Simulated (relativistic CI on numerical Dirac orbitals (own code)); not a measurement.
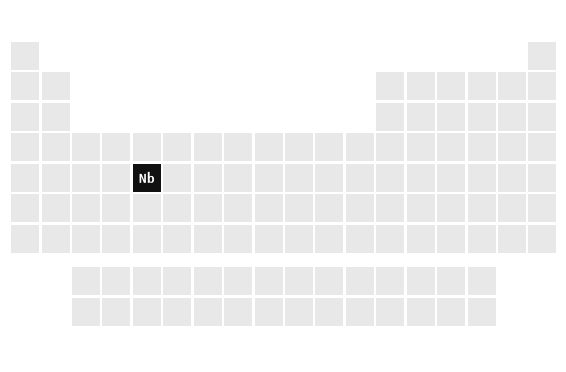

Figure 1. The place of niobium in the periodic table.

Relativistic CI calculation, with input and output: Nb⁺

System: Nb⁺.
Method: Dirac-Coulomb-Breit CI, KLI orbitals optimised for each configuration, model QED (radiative potential, 1s self-energy scaled to tabulated hydrogen-like ionisation energies), numerical settings as typed (relativistic CI on numerical Dirac orbitals, in-house).

Input:
```
atom Nb  Z=41  charge=1  electrons=40
nucleus A=93  rms_radius_fm=4.3240
hamiltonian dirac-coulomb  breit=on  qed=on  c_scale=1
orbitals kli  potential=per-configuration
slater_scale 1
correlation none
mixing on
grid step=0.0125 r_max=100.6
scf mixing=0.4 start=green max_iterations=100 tolerance=2e-08 node_fill=0.05
configurations
  [Ar] 3d10 4s2 4d11
  [Kr] 4d3 5s
end
```

Launched within a batch (the task file carries these settings):
```bash
python <driver script> task.json out
```

The program writes its results to a structured record and prints no log; tables and figures of this report are taken from that record.

What the run reported:

| quantity | value |
| --- | --- |
| outcome | refused by the program |
| hardware | 1 CPU thread, shared host |

What went wrong:

This input holds a deliberate fault: configuration. The program refused the input; the driver noted: configuration [Ar] 3d10 4s2 4d11: a shell holds more than 4l+2 electrons.
